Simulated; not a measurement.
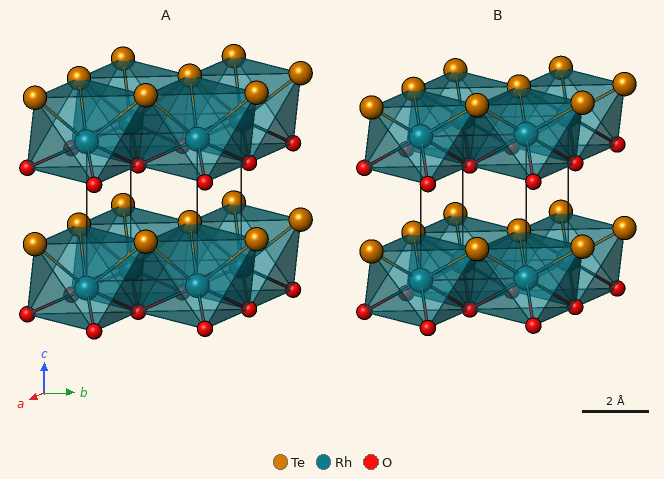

Two geometries of crystalline TeRhO (a generated structure, set up in P3m1) (coarse preliminary run), drawn at one scale. One is the start of a relaxation, the other its converged end. The picture is a polyhedral view of the cell of the calculation, seen slightly off an axis.

Method: DFT PBEsol, scalar-relativistic, plane waves, PAW. (plane-wave cutoff 420 eV; k-point mesh 9 × 9 × 4; occupations gaussian; smearing width 0.1 eV; no spin polarisation; cell and atoms relaxed; force threshold 0.05 eV/Å; at most 80 steps)

Q: Which of the two is the end point?

A: Structure A is the relaxed one. The largest move relative to the cell is that of the Te atom, 0.25 Å along +c. By element the largest moves are Te 0.25 Å, Rh 0.21 Å, O 0.04 Å. The volume changes by +12.3 %, with a = b 3.267 → 3.432 Å (+5.0 %), c 4.509 → 4.589 Å (+1.8 %). Near-neighbour distances that change, for instance: Rh–Te 2.198 → 2.551 Å, O–Rh 2.198 → 2.207 Å. Bond angles that change, for instance: Te–Rh–O 180.0° → 167.1°, Te–Rh–Te 96.0° → 84.6°, Rh–Te–Rh 96.0° → 84.6°. The space group stays P3m1 (No. 156). After 5 accepted moves (6 points after the start) the energy has fallen by 2.789 eV per cell of the calculation. Largest force component: 11 eV/Å at the start, 0.038 eV/Å at the end. The pressure goes from 65.34 to 0.42 GPa. The SCF was repeated once at an unchanged geometry on a basis and grid sized afresh for the cell, which shifted the energy by 19.8 meV per cell of the calculation at most.

The PBEsol cell relaxation behind this (3 atoms in its input) took 18 s (wall time) on one thread (processor not recorded). The program was a development build.
